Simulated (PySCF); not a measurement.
## Geometry relaxation, with input and output: BN2H7

The run: geometry relaxation of BN2H7. Method and program: PBE0-D3(BJ)/def2-SVP geometry optimisation, gas phase (PySCF 2.14.0).

It belongs to a series of runs on one base structure; here: H on B replaced by NH2.

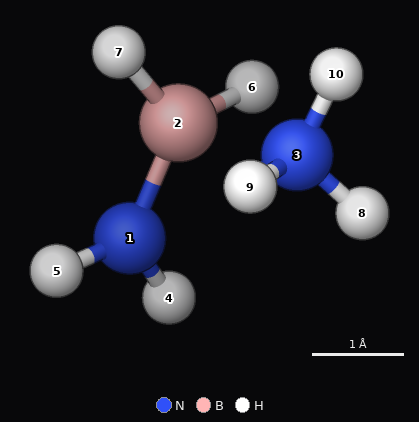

Fig. 1: The structure as given in the input (ball-and-stick view, seen at a tilt; atoms are numbered from 1 in the order of the input). Sticks are drawn by distance; a stretched bond gets none, so the picture shows separate pieces. Bond lengths as drawn: B–H 1.18 Å, B–N 1.40 Å and H–N 0.98 to 1.03 Å.

## Summary

- outcome: converged
- total energy: −138.330055 hartree
- dipole moment: 3.95 D
- point group: Cs
- hardware: 1 CPU thread, shared host
- wall time: 27 s
- peak memory: 0.33 GiB

## The input
```
{"job": {"xc": "PBE0", "basis": "def2-SVP", "d3": "d3bj", "grid": 1, "shake": 0.01, "kind": "geom"}, "charge": 0, "multiplicity": 1}
N     -1.445210    -0.150700    -0.183340
B     -0.349560     0.689470    -0.428660
N      1.210540    -0.362240     0.387760
H     -1.696320    -0.886380    -0.787950
H     -1.989810    -0.118290     0.660310
H      0.084370     0.708070    -1.525310
H     -0.208780     1.640230     0.262340
H      1.330410    -1.246610    -0.074070
H      1.053990    -0.484810     1.401490
H      2.060800     0.190340     0.266380
```

The first line tells a small driver script what to run in PySCF; the rest is the geometry in Å.

Run as:
```bash
OMP_NUM_THREADS=1 python <driver script> task.json out
```

## Log
```
step   0  E = -138.31965389  max force = 0.022310
step   1  E = -138.32595364  max force = 0.009969
step   2  E = -138.31967023  max force = 0.023563
step   3  E = -138.32616782  max force = 0.011262
step   4  E = -138.32725590  max force = 0.004657
step   5  E = -138.32637253  max force = 0.013052
step   6  E = -138.32731178  max force = 0.004167
step   7  E = -138.32748266  max force = 0.002623
step   8  E = -138.32763183  max force = 0.003540
step   9  E = -138.32797037  max force = 0.004900
step  10  E = -138.32853841  max force = 0.008328
step  11  E = -138.32916714  max force = 0.008940
step  12  E = -138.32613277  max force = 0.016378
step  13  E = -138.32909106  max force = 0.007435
step  14  E = -138.32963347  max force = 0.003150
step  15  E = -138.32991925  max force = 0.003149
step  16  E = -138.32996497  max force = 0.002699
step  17  E = -138.33001791  max force = 0.001339
step  18  E = -138.33004319  max force = 0.000920
step  19  E = -138.33005527  max force = 0.000319
optimisation converged
```

## Trajectory as extended XYZ (Å, eV, eV/Å), 20 frames, from step=0 to step=19
```
10
Properties=species:S:1:pos:R:3:forces:R:3 step=0 energy=-3763.86950
N    -1.4452   -0.1507   -0.1833   -0.6849   0.4026   0.6606
B    -0.3496    0.6895   -0.4287    0.6274  -0.6059   0.5250
N     1.2105   -0.3622    0.3878    0.0750   1.1472   0.6658
H    -1.6963   -0.8864   -0.7880   -0.4188  -0.9107  -0.7738
H    -1.9898   -0.1183    0.6603   -0.1454   0.0060   0.1665
H     0.0844    0.7081   -1.5253    0.3826   0.0703  -0.9239
H    -0.2088    1.6402    0.2623    0.0630   0.7475   0.4623
H     1.3304   -1.2466   -0.0741    0.0279  -0.5897  -0.1014
H     1.0540   -0.4848    1.4015    0.0822  -0.1230  -0.7175
H     2.0608    0.1903    0.2664   -0.0090  -0.1444   0.0364
10
Properties=species:S:1:pos:R:3:forces:R:3 step=1 energy=-3764.04092
N    -1.4473   -0.2198   -0.1530    0.0300  -0.3132   0.1300
B    -0.2495    0.5686   -0.3418    0.5127   0.1336  -0.1591
N     1.1960   -0.2589    0.3473   -0.2639  -0.4090  -0.0033
H    -1.7321   -0.9479   -0.7958   -0.0184   0.1363   0.0698
H    -2.0297   -0.1613    0.6692   -0.0199   0.0037  -0.0146
H     0.1434    0.6239   -1.5024   -0.0609   0.1702  -0.0834
H    -0.1596    1.5892    0.3287   -0.1722   0.1588  -0.0667
H     1.3279   -1.1491   -0.1387    0.0352   0.0901   0.1005
H     0.9691   -0.4689    1.3182    0.1249  -0.0441   0.0725
H     2.0767    0.2588    0.3159   -0.1674   0.0736  -0.0457
10
Properties=species:S:1:pos:R:3:forces:R:3 step=2 energy=-3763.86994
N    -1.3276   -0.2054   -0.1506   -0.9655  -0.0593   0.0846
B    -0.1765    0.6548   -0.3760   -0.6558  -1.1008   0.2091
N     1.1167   -0.3433    0.3821    0.9655   1.2116  -0.4943
H    -1.6413   -0.9247   -0.7865    0.0194   0.1411  -0.0812
H    -1.9137   -0.1432    0.6699   -0.0232   0.0643  -0.0533
H     0.1115    0.7271   -1.5664    0.5025   0.0252   0.1382
H    -0.1922    1.7015    0.2612    0.3516  -0.0706   0.0818
H     1.3104   -1.2190   -0.1011   -0.1969   0.0033  -0.0943
H     0.9756   -0.5471    1.3692   -0.2410   0.0626   0.0233
H     1.9438    0.2530    0.2947    0.2433  -0.2773   0.1861
10
Properties=species:S:1:pos:R:3:forces:R:3 step=3 energy=-3764.04675
N    -1.3906   -0.2127   -0.1536   -0.3508  -0.1065   0.0778
B    -0.2142    0.6143   -0.3683   -0.0534  -0.5791   0.1959
N     1.1533   -0.3034    0.3648    0.3158   0.5586  -0.2942
H    -1.6949   -0.9423   -0.7824    0.0203   0.1072  -0.0521
H    -1.9672   -0.1537    0.6737    0.0019   0.0629  -0.0476
H     0.1452    0.6886   -1.5390    0.1547   0.0601   0.0462
H    -0.1793    1.6440    0.2949    0.1007   0.0411  -0.0162
H     1.3194   -1.1848   -0.1192   -0.0893  -0.0252  -0.0225
H     0.9729   -0.5092    1.3452   -0.0940  -0.0045   0.0523
H     2.0082    0.2556    0.3050   -0.0059  -0.1146   0.0604
10
Properties=species:S:1:pos:R:3:forces:R:3 step=4 energy=-3764.07636
N    -1.4053   -0.2274   -0.1437   -0.0785  -0.1866  -0.0194
B    -0.2092    0.5734   -0.3580    0.1660  -0.0597   0.2395
N     1.1547   -0.2787    0.3519    0.0957   0.0362  -0.0386
H    -1.7188   -0.9415   -0.7836   -0.0432   0.0274  -0.0435
H    -1.9838   -0.1560    0.6804   -0.0098   0.0706  -0.0514
H     0.1879    0.6722   -1.5165   -0.0805   0.0162  -0.0280
H    -0.1673    1.6047    0.3061    0.0005   0.1053  -0.0465
H     1.3105   -1.1648   -0.1279   -0.0183  -0.0356  -0.0085
H     0.9689   -0.4889    1.3325   -0.0396   0.0069   0.0083
H     2.0166    0.2658    0.2996    0.0078   0.0193  -0.0120
10
Properties=species:S:1:pos:R:3:forces:R:3 step=5 energy=-3764.05232
N    -1.4008   -0.2329   -0.1439   -0.0423  -0.2282   0.4778
B    -0.1844    0.5549   -0.2983   -0.1219   0.0868  -0.6712
N     1.1656   -0.2674    0.3405   -0.0852  -0.2029   0.3121
H    -1.7014   -0.9291   -0.8090   -0.0338   0.0814  -0.0476
H    -2.0143   -0.1518    0.6521   -0.0748  -0.0236   0.0279
H     0.1184    0.6166   -1.4890    0.2686   0.2368  -0.0277
H    -0.1487    1.6139    0.3268    0.0022  -0.0191   0.0009
H     1.3111   -1.1594   -0.1337   -0.0203   0.0175  -0.0264
H     0.9666   -0.4742    1.3210    0.0951  -0.0257  -0.0026
H     2.0306    0.2704    0.2923    0.0125   0.0770  -0.0434
10
Properties=species:S:1:pos:R:3:forces:R:3 step=6 energy=-3764.07788
N    -1.4041   -0.2296   -0.1448   -0.0344  -0.1657   0.2143
B    -0.1995    0.5686   -0.3299    0.0490  -0.0674  -0.1916
N     1.1606   -0.2741    0.3471   -0.0185  -0.0589   0.1192
H    -1.7097   -0.9371   -0.7959   -0.0320   0.0629  -0.0444
H    -1.9985   -0.1555    0.6666   -0.0512   0.0235  -0.0017
H     0.1535    0.6444   -1.5053    0.0811   0.1341  -0.0115
H    -0.1556    1.6128    0.3170   -0.0150   0.0307  -0.0351
H     1.3108   -1.1632   -0.1305   -0.0210   0.0044  -0.0130
H     0.9677   -0.4828    1.3278    0.0268  -0.0018  -0.0132
H     2.0234    0.2681    0.2965    0.0151   0.0384  -0.0229
10
Properties=species:S:1:pos:R:3:forces:R:3 step=7 energy=-3764.08253
N    -1.4072   -0.2333   -0.1428    0.0688  -0.1349   0.1008
B    -0.2020    0.5657   -0.3399    0.0330  -0.0225  -0.0113
N     1.1621   -0.2760    0.3505   -0.0284  -0.0242   0.0228
H    -1.7207   -0.9380   -0.7931   -0.0366   0.0469  -0.0400
H    -1.9979   -0.1550    0.6713   -0.0326   0.0438  -0.0264
H     0.1704    0.6600   -1.5085   -0.0013   0.0483  -0.0035
H    -0.1617    1.6090    0.3098   -0.0079   0.0285  -0.0303
H     1.3098   -1.1646   -0.1290   -0.0023   0.0034   0.0062
H     0.9705   -0.4834    1.3311    0.0152   0.0010  -0.0046
H     2.0236    0.2689    0.2955   -0.0081   0.0097  -0.0138
10
Properties=species:S:1:pos:R:3:forces:R:3 step=8 energy=-3764.08659
N    -1.3954   -0.2473   -0.1343    0.0736  -0.1820   0.0653
B    -0.1891    0.5529   -0.3373   -0.0574   0.1075   0.0359
N     1.1553   -0.2738    0.3512    0.0765  -0.0408  -0.0029
H    -1.7263   -0.9310   -0.7981   -0.0492   0.0433  -0.0349
H    -1.9973   -0.1509    0.6698   -0.0275   0.0569  -0.0511
H     0.1815    0.6653   -1.5054   -0.0163  -0.0070  -0.0093
H    -0.1611    1.6019    0.3053    0.0072   0.0350  -0.0129
H     1.3013   -1.1634   -0.1263    0.0048  -0.0205   0.0066
H     0.9729   -0.4786    1.3338   -0.0116   0.0029   0.0122
H     2.0157    0.2723    0.2873   -0.0001   0.0048  -0.0089
10
Properties=species:S:1:pos:R:3:forces:R:3 step=9 energy=-3764.09580
N    -1.3875   -0.2745   -0.1172    0.2520  -0.1658  -0.0007
B    -0.1886    0.5437   -0.3296   -0.1204   0.1618   0.0332
N     1.1638   -0.2774    0.3526   -0.0293   0.0426  -0.0084
H    -1.7422   -0.9110   -0.8148   -0.0755   0.0457  -0.0146
H    -2.0171   -0.1414    0.6594   -0.0461   0.0723  -0.0569
H     0.1822    0.6784   -1.4968   -0.0506  -0.0875   0.0001
H    -0.1752    1.6042    0.2986    0.0474  -0.0465   0.0396
H     1.3003   -1.1726   -0.1171    0.0068  -0.0064   0.0053
H     0.9867   -0.4698    1.3388    0.0078  -0.0005  -0.0007
H     2.0213    0.2707    0.2720    0.0079  -0.0157   0.0031
10
Properties=species:S:1:pos:R:3:forces:R:3 step=10 energy=-3764.11126
N    -1.3730   -0.3181   -0.0910    0.4283  -0.1789  -0.0804
B    -0.1899    0.5276   -0.3215   -0.1109   0.2729   0.1083
N     1.1728   -0.2756    0.3595   -0.1267   0.0412  -0.1160
H    -1.7495   -0.8732   -0.8447   -0.1544   0.0303   0.0186
H    -2.0441   -0.1277    0.6364   -0.0824   0.0944  -0.0466
H     0.1608    0.6749   -1.4948   -0.0159  -0.1571   0.0307
H    -0.1777    1.6008    0.2906    0.0192  -0.1023   0.0554
H     1.2927   -1.1780   -0.1019    0.0287   0.0121   0.0276
H     1.0075   -0.4553    1.3502    0.0070   0.0152  -0.0141
H     2.0292    0.2699    0.2549    0.0072  -0.0277   0.0165
10
Properties=species:S:1:pos:R:3:forces:R:3 step=11 energy=-3764.12837
N    -1.3539   -0.3712   -0.0557    0.4597  -0.1716  -0.1892
B    -0.1988    0.5155   -0.3050    0.1257   0.2780   0.1223
N     1.1790   -0.2728    0.3604   -0.1935   0.0462  -0.1108
H    -1.7382   -0.8138   -0.8779   -0.2595  -0.0394   0.0550
H    -2.0693   -0.1146    0.6054   -0.1331   0.1214   0.0058
H     0.1300    0.6526   -1.4867   -0.0025  -0.1272   0.0404
H    -0.1794    1.5987    0.2924   -0.0364  -0.1397   0.0524
H     1.2852   -1.1855   -0.0852    0.0191   0.0383   0.0240
H     1.0258   -0.4356    1.3562    0.0226   0.0197  -0.0216
H     2.0363    0.2662    0.2328   -0.0020  -0.0257   0.0216
10
Properties=species:S:1:pos:R:3:forces:R:3 step=12 energy=-3764.04580
N    -1.3283   -0.3885   -0.1108   -0.5125   0.1315   0.8422
B    -0.2138    0.5571   -0.2986    0.4850  -0.6687  -0.6505
N     1.1816   -0.2596    0.3643   -0.0953  -0.0828  -0.1198
H    -1.8036   -0.8832   -0.8553    0.3810   0.2597  -0.3003
H    -2.0403   -0.0869    0.5373   -0.1530  -0.0472   0.2963
H     0.0790    0.6285   -1.4916    0.3350   0.3055   0.0315
H    -0.1361    1.6027    0.3509   -0.4055  -0.0845  -0.0857
H     1.2787   -1.1808   -0.0691   -0.0402   0.1147  -0.0039
H     1.0364   -0.4192    1.3624    0.0011   0.0495  -0.0297
H     2.0519    0.2569    0.2338    0.0044   0.0224   0.0200
10
Properties=species:S:1:pos:R:3:forces:R:3 step=13 energy=-3764.12630
N    -1.3402   -0.3740   -0.0871   -0.0668  -0.0758   0.3823
B    -0.1948    0.5312   -0.2986    0.1462  -0.1179  -0.3467
N     1.1768   -0.2664    0.3597   -0.0958  -0.0177  -0.0652
H    -1.7765   -0.8562   -0.8611    0.1077   0.1401  -0.1242
H    -2.0478   -0.0990    0.5773   -0.1066   0.0350   0.1102
H     0.1152    0.6467   -1.4856    0.1681   0.0632   0.0329
H    -0.1662    1.5989    0.3209   -0.1542  -0.1159   0.0098
H     1.2828   -1.1816   -0.0816   -0.0161   0.0586   0.0006
H     1.0273   -0.4303    1.3561    0.0095   0.0249  -0.0148
H     2.0399    0.2635    0.2346    0.0081   0.0055   0.0150
10
Properties=species:S:1:pos:R:3:forces:R:3 step=14 energy=-3764.14105
N    -1.3407   -0.3773   -0.0721    0.0238  -0.1251   0.1620
B    -0.1925    0.5222   -0.3033    0.1333   0.0243  -0.1292
N     1.1723   -0.2659    0.3555   -0.0326  -0.0117  -0.0092
H    -1.7659   -0.8409   -0.8637   -0.0093   0.0805  -0.0373
H    -2.0508   -0.1005    0.5914   -0.0458   0.0487  -0.0019
H     0.1373    0.6503   -1.4842    0.0354  -0.0009   0.0182
H    -0.1772    1.5881    0.3168   -0.0909  -0.0537   0.0165
H     1.2810   -1.1809   -0.0838   -0.0090   0.0154  -0.0099
H     1.0239   -0.4283    1.3523   -0.0027   0.0151  -0.0112
H     2.0358    0.2642    0.2321   -0.0024   0.0074   0.0020
10
Properties=species:S:1:pos:R:3:forces:R:3 step=15 energy=-3764.14883
N    -1.3314   -0.3983   -0.0539    0.0517  -0.1619   0.0151
B    -0.1850    0.5064   -0.3005    0.0568   0.1520  -0.0099
N     1.1719   -0.2634    0.3545   -0.0061  -0.0330   0.0007
H    -1.7598   -0.8098   -0.8728   -0.0796   0.0065   0.0068
H    -2.0506   -0.0890    0.5870   -0.0177   0.0485  -0.0313
H     0.1397    0.6414   -1.4822    0.0074  -0.0213   0.0110
H    -0.1957    1.5727    0.3168   -0.0097   0.0029   0.0147
H     1.2755   -1.1797   -0.0830    0.0100  -0.0037   0.0049
H     1.0257   -0.4209    1.3523   -0.0036   0.0023  -0.0071
H     2.0354    0.2655    0.2260   -0.0092   0.0076  -0.0049
10
Properties=species:S:1:pos:R:3:forces:R:3 step=16 energy=-3764.15008
N    -1.3227   -0.4252   -0.0375    0.0262  -0.0576  -0.1113
B    -0.1867    0.4988   -0.2954    0.1388   0.1111   0.0621
N     1.1718   -0.2636    0.3537   -0.0082  -0.0061   0.0149
H    -1.7555   -0.7779   -0.8825   -0.1018  -0.0678   0.0248
H    -2.0526   -0.0777    0.5722   -0.0171   0.0336   0.0124
H     0.1368    0.6329   -1.4773   -0.0261  -0.0098  -0.0012
H    -0.2031    1.5667    0.3201   -0.0103  -0.0016   0.0021
H     1.2731   -1.1835   -0.0766    0.0041  -0.0015  -0.0012
H     1.0306   -0.4133    1.3533    0.0031  -0.0015  -0.0026
H     2.0336    0.2658    0.2159   -0.0087   0.0011   0.0000
10
Properties=species:S:1:pos:R:3:forces:R:3 step=17 energy=-3764.15152
N    -1.3205   -0.4208   -0.0493   -0.0622  -0.0465   0.0451
B    -0.1756    0.4992   -0.2955   -0.0613   0.0604  -0.0689
N     1.1698   -0.2647    0.3521    0.0415   0.0050   0.0518
H    -1.7794   -0.7987   -0.8697    0.0438   0.0064  -0.0401
H    -2.0405   -0.0697    0.5716    0.0195   0.0131   0.0076
H     0.1544    0.6456   -1.4739   -0.0242  -0.0108  -0.0159
H    -0.2105    1.5631    0.3253    0.0355  -0.0023   0.0164
H     1.2746   -1.1832   -0.0798   -0.0012  -0.0088  -0.0073
H     1.0270   -0.4154    1.3513    0.0037  -0.0131   0.0077
H     2.0298    0.2679    0.2167    0.0049  -0.0034   0.0035
10
Properties=species:S:1:pos:R:3:forces:R:3 step=18 energy=-3764.15220
N    -1.3246   -0.4182   -0.0508   -0.0128  -0.0138   0.0203
B    -0.1831    0.5034   -0.3017    0.0215   0.0053   0.0255
N     1.1731   -0.2642    0.3568   -0.0266   0.0015  -0.0473
H    -1.7754   -0.7994   -0.8744    0.0091   0.0104  -0.0034
H    -2.0450   -0.0718    0.5721    0.0072   0.0039  -0.0064
H     0.1404    0.6408   -1.4828    0.0153  -0.0110   0.0102
H    -0.2024    1.5670    0.3207   -0.0133  -0.0018  -0.0044
H     1.2763   -1.1817   -0.0781    0.0081   0.0001   0.0050
H     1.0295   -0.4184    1.3553   -0.0115   0.0051  -0.0032
H     2.0343    0.2668    0.2231    0.0031   0.0003   0.0038
10
Properties=species:S:1:pos:R:3:forces:R:3 step=19 energy=-3764.15253
N    -1.3223   -0.4211   -0.0463   -0.0085  -0.0103  -0.0045
B    -0.1814    0.5025   -0.2979    0.0164   0.0000  -0.0072
N     1.1713   -0.2644    0.3538    0.0061   0.0049   0.0114
H    -1.7706   -0.7939   -0.8752   -0.0071  -0.0004   0.0084
H    -2.0447   -0.0702    0.5718   -0.0002   0.0033  -0.0050
H     0.1424    0.6381   -1.4792   -0.0033   0.0048  -0.0006
H    -0.2036    1.5668    0.3228   -0.0007  -0.0009  -0.0001
H     1.2768   -1.1824   -0.0795   -0.0025   0.0017  -0.0031
H     1.0259   -0.4179    1.3523   -0.0010  -0.0032  -0.0013
H     2.0326    0.2671    0.2220    0.0007   0.0000   0.0019
```

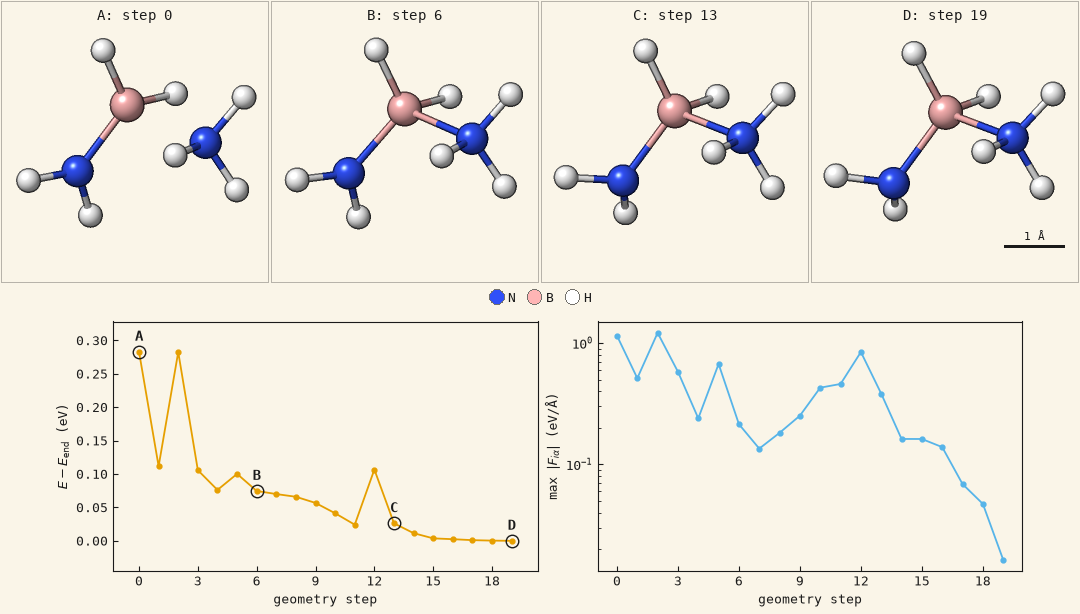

Fig. 2: Frames of the relaxation (ball-and-stick view, seen at a tilt) above the curves, on which the letters mark them (steps are counted from 0).

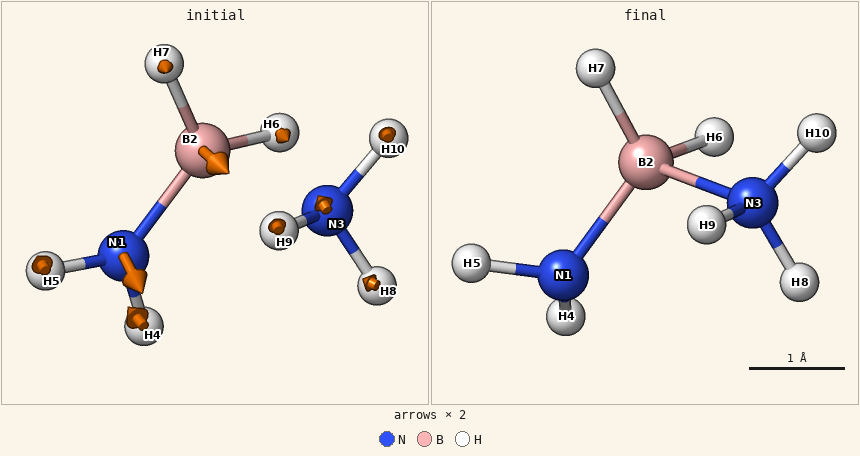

Fig. 3: Before (left) and after (right) the relaxation, at one scale (ball-and-stick view, seen at a tilt). The orange arrows give the displacements, magnified 2 times. N1 moves most after the best rigid fit: 0.29 Å. By element the largest moves are N 0.29 Å, B 0.27 Å, H 0.18 Å. Among the contacts that change: B2–N3 2.051 → 1.686 Å, N1–B2 1.402 → 1.489 Å, B2–H6 1.180 → 1.232 Å, N1–H4 0.985 → 1.013 Å. Among the angles that change: B2–N1–H5 123.4° → 115.7°, B2–N1–H4 122.6° → 115.4°, H6–B2–H7 119.1° → 113.1°. Over 19 geometry steps the energy falls by 0.283 eV. The largest force component goes from 1.1 to 0.016 eV/Å. (Atoms are counted from 1 in the order of the input.)

Hardware used: one thread of Arm Neoverse V2. The machine was shared with other jobs.
